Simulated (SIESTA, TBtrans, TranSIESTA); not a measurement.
# Ir(111) with the stacking steps - - - -: electron transport, part 3 of 3

Which level of theory is enough for the transmission of Ir(111) with the stacking steps - - - -? The current runs along the third cell vector; the first and last atoms are layers of the leads.

SIESTA 5.4.2, TranSIESTA 5.4.2 and TBtrans 5.4.2; PBE, numerical atomic orbitals (DZP), PseudoDojo norm-conserving files converted to PSML; other levels are named step by step (the session's first sound run).

So far, transmission at the Fermi level: step 4 (transmission at zero bias, case PBE, DZP) 1.39; step 6 (case energy shift 0.02 Ry) 1.39; step 8 (case basis TZP) 1.39; step 10 (LDA PseudoDojo norm-conserving, case functional LDA) 1.40.

## (11) Self-consistent junction, 0 V, case basis TZP, energy shift 0.002 Ry

This step: PBE, numerical atomic orbitals (TZP), PseudoDojo norm-conserving files converted to PSML; open system by non-equilibrium Green functions (TranSIESTA 5.4.2).

Changed here: basis TZP, energy shift 0.002 Ry. A smaller basis is cheaper as a rule and a larger one more complete; the conductance shows what that is worth. The electrode was run again at this level first.

The input, DEV.fdf:

```
SystemLabel DEV
NumberOfAtoms 17
NumberOfSpecies 1
%block ChemicalSpeciesLabel
  1 77 Ir
%endblock ChemicalSpeciesLabel
LatticeConstant 1.0 Ang
%block LatticeVectors
  2.736503 0.000000 0.000000
  1.368252 2.369881 0.000000
  0.000000 0.000000 37.983874
%endblock LatticeVectors
AtomicCoordinatesFormat Ang
%block AtomicCoordinatesAndAtomicSpecies
  0.000000 0.000000 1.117173 1
  1.368252 0.789960 3.351518 1
  2.736503 1.579921 5.585864 1
  0.000000 0.000000 7.820209 1
  1.368252 0.789960 10.054555 1
  2.736503 1.579921 12.288900 1
  1.368252 0.789960 14.523246 1
  0.000000 0.000000 16.757592 1
  2.736503 1.579921 18.991937 1
  1.368252 0.789960 21.226283 1
  2.736503 1.579921 23.460628 1
  0.000000 0.000000 25.694974 1
  1.368252 0.789960 27.929319 1
  2.736503 1.579921 30.163665 1
  0.000000 0.000000 32.398010 1
  1.368252 0.789960 34.632356 1
  2.736503 1.579921 36.866701 1
%endblock AtomicCoordinatesAndAtomicSpecies
XC.Functional GGA
XC.Authors PBE
PAO.BasisSize TZP
PAO.EnergyShift 0.002 Ry
PAO.SplitNorm 0.15
Mesh.Cutoff 300 Ry
ElectronicTemperature 300 K
Spin non-polarized
MaxSCFIterations 200
SCF.MustConverge true
SCF.DM.Tolerance 0.002
SCF.H.Tolerance 0.03 eV
TS.SCF.DM.Tolerance 0.0001
TS.SCF.H.Tolerance 2.205e-04 Ry
SCF.Mixer.Method Pulay
SCF.Mixer.Weight 0.05
SCF.Mixer.History 10
WriteMullikenPop 1
%block kgrid.MonkhorstPack
  10 0 0 0.0
  0 10 0 0.0
  0 0 2 0.0
%endblock kgrid.MonkhorstPack
%block TS.Elecs
  Left
  Right
%endblock TS.Elecs
%block TS.Elec.Left
  HS ELEC.TSHS
  DM-init bulk
  chemical-potential Left
  semi-inf-direction -A3
  electrode-position 1
  bulk true
  Eta 0.0001 eV
  Out-of-core true
  tbt.Out-of-core false
%endblock TS.Elec.Left
%block TS.Elec.Right
  HS ELEC.TSHS
  DM-init bulk
  chemical-potential Right
  semi-inf-direction +A3
  electrode-position end -1
  bulk true
  Eta 0.0001 eV
  Out-of-core true
  tbt.Out-of-core false
%endblock TS.Elec.Right
%block TS.ChemPots
  Left
  Right
%endblock TS.ChemPots
%block TS.ChemPot.Left
  mu V/2
  contour.eq
    begin
      C-Left
      T-Left
    end
%endblock TS.ChemPot.Left
%block TS.Contour.C-Left
  part circle
  from -120.0 eV + V/2 to -10 kT + V/2
  points 40
  method g-legendre
%endblock TS.Contour.C-Left
%block TS.Contour.T-Left
  part tail
  from prev to inf
  points 10
  method g-fermi
%endblock TS.Contour.T-Left
%block TS.ChemPot.Right
  mu -V/2
  contour.eq
    begin
      C-Right
      T-Right
    end
%endblock TS.ChemPot.Right
%block TS.Contour.C-Right
  part circle
  from -120.0 eV - V/2 to -10 kT - V/2
  points 40
  method g-legendre
%endblock TS.Contour.C-Right
%block TS.Contour.T-Right
  part tail
  from prev to inf
  points 10
  method g-fermi
%endblock TS.Contour.T-Right
TS.Elecs.Neglect.Principal true
TS.Contours.Eq.Pole 2.5 eV
%block TS.Contours.nEq
  neq
%endblock TS.Contours.nEq
%block TS.Contour.nEq.neq
  part line
  from -|V|/2 - 5 kT to |V|/2 + 5 kT
  delta 0.02 eV
  method mid-rule
%endblock TS.Contour.nEq.neq
Diag.ParallelOverK true
SaveElectrostaticPotential true
DM.UseSaveDM true
SolutionMethod transiesta
TS.Voltage 0 eV
TS.SCF.dQ.Converge false
TS.Contours.nEq.Eta 0.005 eV
```

Started as:

```bash
$ OMP_NUM_THREADS=1 mpirun -n 4 siesta DEV.fdf > long.scf0.out
```

Output:

```text
[...]
initatomlists: Number of atoms, orbitals, and projectors:     17   425   544
siesta: k-grid: Number of k-points = 116
ts: Voltage                                         =    0.0000 Volts
Attempting to read DM, EDM from TSDE file... Failed...
Attempting to read DM from file... Failed...
InitMesh: MESH = 30 x 30 x 400 = 360000
[...]
iscf     Eharris(eV)        E_KS(eV)     FreeEng(eV)     dDmax    Ef(eV) dHmax(eV)
[...]
ts-scf:   87   -59466.989470   -59466.985057   -59466.985057  0.000593 -3.817826  0.001212
[...]
ts-scf:   89   -59466.985845   -59466.985303   -59466.985303  0.000329 -3.817826  0.001114
ts-q:   186.705    50.706     0.294    50.706     0.295  0.153E-02
ts-scf:   90   -59466.987964   -59466.986624   -59466.986624  0.000078 -3.817826  0.000794
[...]
SCF Convergence by DM+H criterion
max |DM_out - DM_in|         :     0.0000779982
max |H_out - H_in|      (eV) :     0.0007939658
     Q(TS) - Q(dev)          :     0.0015267040
SCF cycle converged after 90 iterations
Total charge                  [Q]  :    289.00153
Excess charge                [dQ]  :  1.52670E-03
siesta:         Total =  -53264.872580
siesta:         Fermi =      -3.817826
Job completed
```

It took 29 min on 4 MPI ranks of Arm Neoverse V1, shared host; peak memory 1.5 GiB.

The open region is not held to a fixed charge; it ends 0.0015 electron over neutrality, which is small.

## (12) Transmission at zero bias, case basis TZP, energy shift 0.002 Ry

This step: PBE, numerical atomic orbitals (TZP), PseudoDojo norm-conserving files converted to PSML; open system by non-equilibrium Green functions (TBtrans 5.4.2).

The input, TBT.fdf:

```
TS.Voltage 0 eV
%block TBT.k
  18 0 0 0.0
  0 18 0 0.0
  0 0 1 0.0
%endblock TBT.k
%block TBT.Contour.line
  from -1.02 eV to 1.02 eV
  delta 0.04 eV
  method mid-rule
%endblock TBT.Contour.line
TBT.T.Bulk true
TBT.DOS.Gf true
TBT.T.Eig 0
TBT.Elecs.Eta 0.0001 eV
%include DEV.fdf
```

Started as:

```bash
$ OMP_NUM_THREADS=1 mpirun -n 4 tbtrans TBT.fdf > long.tbt0.out
```

Output:

```text
[set-up: chosen lines alone; mixer, timer, moment and ruler lines and repeats of a warning are left out throughout]
                           *  WELCOME TO TBtrans  *
reinit: Reading from file TBT.fdf
reinit: System Label: DEV
tbt: Number of transport k-points = 164
tbt: Electronic temperature (reference)             =  300.0000 K
tbt: No applied bias
tbt:           >> Electrodes <<
tbt: >> Left
tbt:   Chemical shift                               =    0.000000 eV
tbt:   Electronic temperature                       =  300.000000 K
[...]
Overlap          :  S(59,13509)|@R=2 =   0.00
 Right principal cell is extending out with 96 elements:
    Atom 1 connects with atom 3
    Orbital 9 connects with orbital 59
    Hamiltonian value: |H(9,23009)|@R=-2 =  0.396E-08 eV
    Overlap          :  S(9,23009)|@R=-2 =   0.00
Region (11): [A]-device
  [ 4 -- 14 ]
  [ 1 -- 3 ]
  [ 4 -- 7 ]
  [ 15 -- 17 ]
  [ 11 -- 14 ]
Region (4): [TRI] device region
tbt: [memory] sum of electrode and sparse: 23.761 MB
tbt: Estimated file size of DEV.TBT.nc: 13.668 MB
[...]
Currents (ensure entire Fermi function window):
Left -> Right, V [V] / I [A]:  0.00000     V /  0.00000     A
Left -> Right, V [V] / P [W]:  0.00000     V /  0.00000     W
```

The job ended after 2.3 min (4 MPI ranks; peak memory 0.31 GiB).

One spin. Transmission against energy, zero at the Fermi level:

```tsv
energy (eV)	transmission
-1.000	0.944
-0.840	0.976
-0.680	1.01
-0.520	1.08
-0.400	1.17
-0.240	1.20
-0.080	1.28
0.000	1.37
0.080	1.34
0.240	1.47
0.400	1.50
0.440	1.56
0.520	1.42
0.640	1.48
0.680	1.42
0.840	1.14
1.000	0.736
```

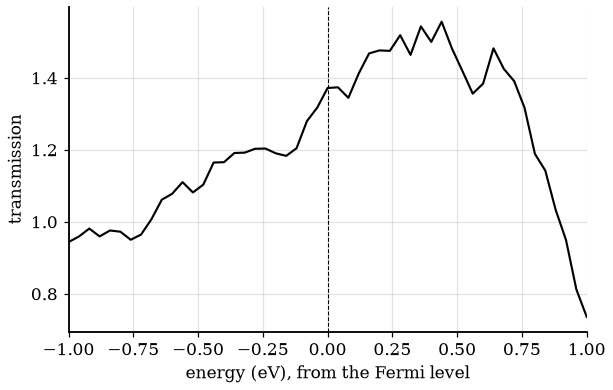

Transmission, plotted against energy.

The conductance is 1.35 G0, 0.97 % under that of the case PBE, DZP. Per area that is a resistance of 6.2e-4 Ω µm², or 0.108 fΩ m² once the contact resistance of the lead's 1.632 channels (thermal mean) is taken off.

## (13) The ladder of levels

This step: transmission of one junction over levels of basis, functional and code, with cost (SIESTA post-processed).

The levels are set side by side. They share one geometry, unless a row names other leads, so they differ by the settings that each row names.

Times from shared hosts. Ladder, by row:

```tsv
level	program	T at E_F, sum over listed spins	conductance (G0)	r.m.s. of T(E) from the first row	core-minutes, all zero-bias steps
PBE, DZP	TBtrans	1.387	1.361	0	15.71
energy shift 0.02 Ry	TBtrans	1.388	1.361	0.01583	15.22
basis TZP	TBtrans	1.386	1.36	0.007752	32.02
functional LDA	TBtrans	1.399	1.37	0.0164	15.93
basis TZP, energy shift 0.002 Ry	TBtrans	1.372	1.348	0.017	129.2
```

1e-10 stands for smaller values and for energies where a level's lead has no channel. Table of transmission by energy, zero at the Fermi level:

```tsv
energy (eV)	PBE, DZP	energy shift 0.02 Ry	basis TZP	functional LDA	basis TZP, energy shift 0.002 Ry
-1.000	0.960	0.946	0.959	0.961	0.944
-0.800	1.000	0.986	0.999	0.999	0.972
-0.600	1.10	1.09	1.10	1.10	1.08
-0.400	1.19	1.18	1.18	1.19	1.17
-0.200	1.20	1.19	1.21	1.21	1.19
0.000	1.39	1.39	1.39	1.40	1.37
0.200	1.49	1.47	1.48	1.49	1.48
0.360	1.57	1.53	1.56	1.55	1.54
0.400	1.51	1.50	1.52	1.52	1.50
0.440	1.57	1.56	1.57	1.56	1.56
0.600	1.41	1.42	1.41	1.41	1.38
0.640	1.48	1.47	1.48	1.48	1.48
0.800	1.18	1.17	1.18	1.19	1.19
1.000	0.756	0.782	0.753	0.773	0.736
```

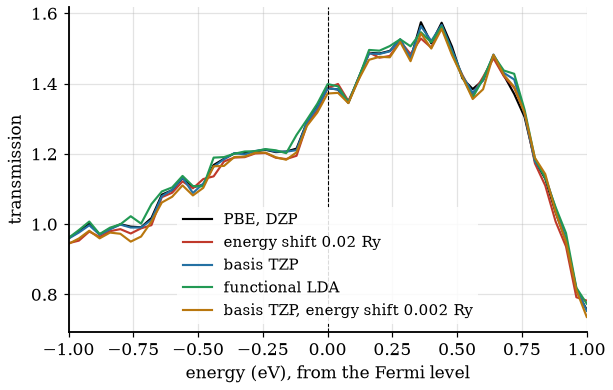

Transmission against energy.

## (14) The junction at zero bias: shift = 0.03

This step: PBE, numerical atomic orbitals (DZP), PseudoDojo norm-conserving files converted to PSML; open system by non-equilibrium Green functions (TranSIESTA 5.4.2).

Changed here: energy shift 0.03 Ry. The energy shift sets how far the orbitals reach: a smaller one gives longer tails, which matter for tunnelling. The electrode was run again at this level first.

Edit DEV.fdf of step 11 so:

```diff
@@ -34,4 +34,4 @@
 XC.Authors PBE
-PAO.BasisSize TZP
-PAO.EnergyShift 0.002 Ry
+PAO.BasisSize DZP
+PAO.EnergyShift 0.03 Ry
 PAO.SplitNorm 0.15
```

Started as:

```bash
$ OMP_NUM_THREADS=1 mpirun -n 4 siesta DEV.fdf > dzp.v0.scf0.out
```

Output:

```text
[...]
initatomlists: Number of atoms, orbitals, and projectors:     17   323   544
siesta: k-grid: Number of k-points = 116
ts: Voltage                                         =    0.0000 Volts
Attempting to read DM, EDM from TSDE file... Failed...
Attempting to read DM from file... Failed...
InitMesh: MESH = 30 x 30 x 400 = 360000
[...]
iscf     Eharris(eV)        E_KS(eV)     FreeEng(eV)     dDmax    Ef(eV) dHmax(eV)
[...]
ts-scf:   14   -59418.392481   -59418.391637   -59418.391637  0.000052 -0.985628  0.004396
[...]
ts-scf:   16   -59418.391921   -59418.391819   -59418.391819  0.000002 -0.985628  0.003499
ts-q:   186.303    50.303     0.697    50.303     0.697  0.900E-03
ts-scf:   17   -59418.391940   -59418.391840   -59418.391840  0.000028 -0.985628  0.001216
[...]
SCF Convergence by DM+H criterion
max |DM_out - DM_in|         :     0.0000281805
max |H_out - H_in|      (eV) :     0.0012155180
     Q(TS) - Q(dev)          :     0.0008995680
SCF cycle converged after 17 iterations
Total charge                  [Q]  :    289.00090
Excess charge                [dQ]  :  8.99568E-04
siesta:         Total =  -53217.506536
siesta:         Fermi =      -0.985628
Job completed
```

Wall time 3 min (4 MPI ranks); peak memory 0.89 GiB.

The open region is not held to a fixed charge; it ends 9.0e-4 electron over neutrality, which is small.

## (15) T(E) at 0 V: shift = 0.03

This step: PBE, numerical atomic orbitals (DZP), PseudoDojo norm-conserving files converted to PSML; open system by non-equilibrium Green functions (TBtrans 5.4.2).

TBT.fdf is that of step 12.

Started as:

```bash
$ OMP_NUM_THREADS=1 mpirun -n 4 tbtrans TBT.fdf > dzp.v0.tbt0.out
```

Output:

```text
[set-up: chosen lines alone; mixer, timer, moment and ruler lines and repeats of a warning are left out throughout]
                           *  WELCOME TO TBtrans  *
reinit: Reading from file TBT.fdf
reinit: System Label: DEV
tbt: Number of transport k-points = 164
tbt: Electronic temperature (reference)             =  300.0000 K
tbt: No applied bias
tbt:           >> Electrodes <<
tbt: >> Left
tbt:   Chemical shift                               =    0.000000 eV
tbt:   Electronic temperature                       =  300.000000 K
[...]
tbt:   Electronic temperature                       =  300.000000 K
tbt:   Electrode self-energy imaginary Eta          =  0.1000E-03 eV
ts:              >> TBtrans contour <<
 Left principal cell is perfect!
 Right principal cell is perfect!
Region (11): [A]-device
  [ 4 -- 14 ]
  [ 1 -- 3 ]
  [ 4 -- 5 ]
  [ 15 -- 17 ]
  [ 13 -- 14 ]
Region (6): [TRI] device region
tbt: [memory] sum of electrode and sparse: 7.239 MB
tbt: Estimated file size of DEV.TBT.nc: 10.411 MB
[...]
Currents (ensure entire Fermi function window):
Left -> Right, V [V] / I [A]:  0.00000     V /  0.00000     A
Left -> Right, V [V] / P [W]:  0.00000     V /  0.00000     W
```

It took 57 s on 4 MPI ranks; peak memory 0.21 GiB.

One spin. The transmission by energy, zero at the Fermi level:

```tsv
energy (eV)	transmission
-1.000	0.931
-0.800	0.968
-0.600	1.08
-0.400	1.19
-0.200	1.18
0.000	1.37
0.200	1.45
0.320	1.57
0.400	1.48
0.600	1.43
0.800	1.13
1.000	0.748
```

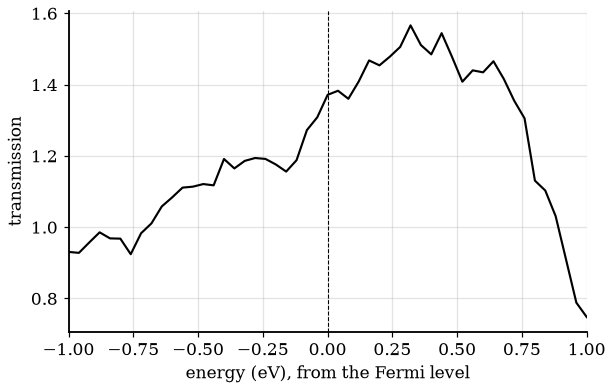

Transmission against energy.

The conductance is 1.35 G0, 0.98 % under that of the case PBE, DZP. Per area that is a resistance of 6.2e-4 Ω µm², or 0.108 fΩ m² once the contact resistance of the lead's 1.633 channels (thermal mean) is taken off.

## (16) What came out

| Item | Value |
| --- | --- |
| conductance, PBE, DZP | 1.36 G₀ |
| conductance, energy shift 0.02 Ry | 1.36 G₀ |
| conductance, basis TZP | 1.36 G₀ |
| conductance, functional LDA | 1.37 G₀ |
| conductance, basis TZP, energy shift 0.002 Ry | 1.35 G₀ |
| conductance, energy shift 0.03 Ry | 1.35 G₀ |

What this shows: The conductance is 1.36 G0 by PBE, DZP and spans 1.35 (basis TZP, energy shift 0.002 Ry) to 1.37 G0 (functional LDA) over the 5 levels of the ladder counted here; side tests aren't counted. So the choice moves it by 1.6 %; the share of each level's own lead channels that is reflected runs from 17 to 18 %. In the case PBE, DZP the junction passes 82 % of what the lead's channels allow. Among rungs that give a conductance the cost spans 15 to 129 core-minutes on shared hosts, where costs within about 30 % count as alike and the number of cycles enters too; among the ladder's rungs the cheapest within 10 % of the conductance by PBE, DZP is energy shift 0.02 Ry, PBE, DZP or functional LDA, a match at the Fermi level that need not hold over the whole curve. The geometry stands as built, unrelaxed. The transverse mesh and the energy step were not refined, so the conductance is not shown to be converged. TranSIESTA warns that the electrodes have fewer than the 20 k-points along the current that it recommends. Spin-orbit coupling is left out. Of the session's 19 records, 5 are not shown: repeated electrode runs and relaxations, cycles of the same form as earlier ones, some side tests of settings, or summaries that rest on unsound runs.

[Logs are printed without paths, hosts, clocks, repeated set-up lines and the standing remarks that a program may print on its own settings, such as how far it seeks lower states.]

[Hosts, paths, dates, database ids (printed as entryN), source tags and the programs' standing remarks are cut or masked in the printed files.]

[The hand estimate by Mott's formula is printed only where it lies within 25 % of the full integral.]
